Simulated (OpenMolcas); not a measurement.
C$_{2}$H$_{4}$AgCl$_{2}$N$_{2}$: excited-state calculation

System: C$_{2}$H$_{4}$AgCl$_{2}$N$_{2}$ (Ag(dadH)Cl2), multiplicity 2, SMILES [Cl][Ag]1([Cl])<-[NH]=CC=[NH]->1.
Method: CASPT2/ANO-R1, sfX2C (OpenMolcas 26.06).

The run did not end well. The geometry comes from this level: GFN2-xTB.

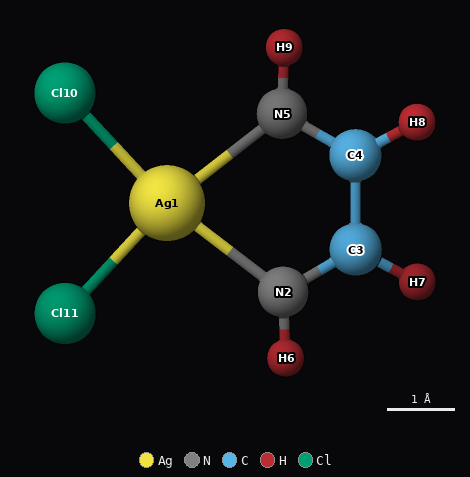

**Figure 1.** The structure as given in the input (ball-and-stick view, seen on its broad side; atoms are numbered from 1 in the order of the input). Sticks mark near contacts. Bond lengths as drawn: Ag–Cl 2.27 to 2.28 Å, Ag–N 2.21 Å, C–C 1.43 Å, C–H 1.09 Å, C–N 1.29 Å and H–N 1.02 Å.

Input:
```
* C2H4AgCl2N2 CASPT2
&GATEWAY
Coord
11
angstrom
Ag      -1.111410      -1.107980       0.011340
N        1.076210      -0.822010       0.185850
C        1.416610       0.399880      -0.044260
C        0.404030       1.413340       0.024180
N       -0.819240       1.072680      -0.201020
H        1.815550      -1.511970       0.077120
H        2.436860       0.698390      -0.283020
H        0.703220       2.434140       0.257310
H       -1.507100       1.814140      -0.093860
Cl      -3.385250      -1.009290       0.038760
Cl      -1.029470      -3.381310       0.027600
Basis=ANO-R1
Group=NoSym
RICD
&SEWARD
&RASSCF
FileOrb=$CurrDir/step2.RasOrb
Spin=2
Nactel=9 0 0
Inactive=51
Ras2=5
CIRoot=5 5 1
OrbListing=Nothing
OrbAppear=Compact
&CASPT2
Multistate=all
```

Run on 1 thread of Intel Xeon @ 2.80GHz (Skylake/Cascade Lake), 24 GiB of memory available, shared host.

Launch command:
```bash
export MOLCAS_MEM=2
pymolcas step9.input > step9.log
```

Log:
```
--- Start Module: gateway ---

                                              &GATEWAY

                       available to each process: 2.0 MB of memory, 1 thread

---------------------------------------------------------------------------------------------
  Nr.	 Label		Type		Offset		Length	   Atime	  Address
---------------------------------------------------------------------------------------------
  1	FILETABL    	CHAR	-41423276315224	       26929           5	[0x55558be910b0]
  2	DBSC        	CHAR	    -436921080	     1456001          58	[0x7b020d89c010]
---------------------------------------------------------------------------------------------
Maximal available memory for Molcas = 517070
 ?mma_allo_?D: error: out-of-memory
 label: Shells
  available (kB):          517
  required  (kB):          792

--- Stop Module: gateway /rc=-6 ---

.########################.
.# Non-zero return code #.
.########################.

    Timing: Wall=0.22 User=0.03 System=0.01
```

Outcome:

```tsv
quantity	value
outcome	ended with an error
peak memory	0.09 GiB
```

Diagnosis:

Some settings of this run were drawn to be unusual or wrong (mem set to 2 (from default)). The run ended with an error.

Run time: the OpenMolcas run behind this (11 atoms in its input) lasted 0.49 s of wall time on one thread of Intel Xeon at 2.8 GHz (Skylake/Cascade Lake). The machine was shared with other jobs.
